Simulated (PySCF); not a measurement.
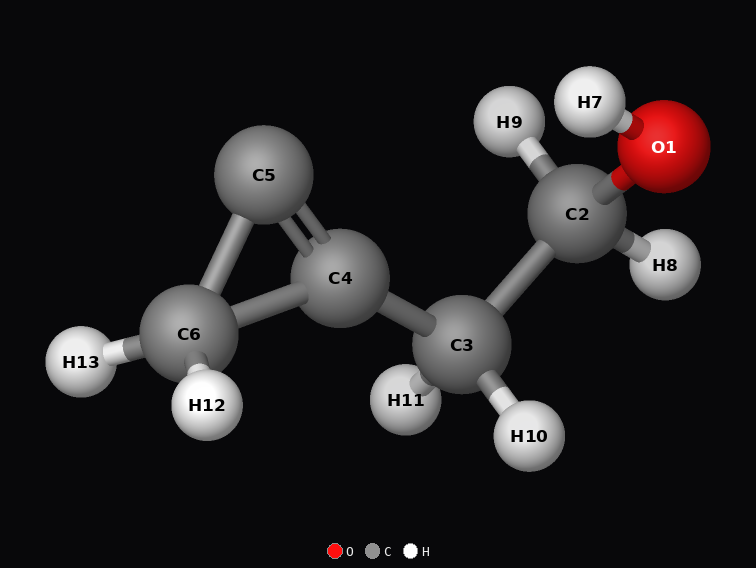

The species is neutral and a spin doublet. The geometry was computed by an optimisation with GFN2-xTB. No frequency run is at hand to confirm it as a minimum. Computed with UKS B3LYP, pcH-1 on C H O, non-relativistic (PySCF 2.14.0). Fermi-contact and spin-dipolar terms alone, no spin-orbit part.

### Which nucleus has the largest dipolar (anisotropic) hyperfine coupling?

13C at C5: principal values −55.0, −38.2, 93.3 MHz.

List the isotropic and dipolar parts for the nuclei with the largest dipolar parts, one of each equivalent set.

| atom | isotope | a_iso (MHz) | dipolar part (MHz) |
| --- | --- | --- | --- |
| C5 | 13C | 440.3 | −55.0, −38.2, 93.3 |
| C6 | 13C | 29.5 | −31.4, −29.3, 60.7 |
| C4 | 13C | 11.2 | −26.7, −7.1, 33.8 |
| H12 | 1H | −19.1 | −14.5, −3.5, 18.0 |
| H13 | 1H | −19.4 | −14.6, −3.4, 18.0 |
| H7 | 1H | 0.0 | −3.1, −1.8, 4.9 |
| H11 | 1H | 0.2 | −2.3, −1.8, 4.1 |
| H10 | 1H | −2.8 | −2.3, −1.7, 4.0 |

Timing: the PySCF run behind this (13 atoms in its input) needed 46 s of wall time on one thread of Arm Neoverse V2, with a peak memory of 0.85 GiB. The host was shared with other jobs, which can slow a run.
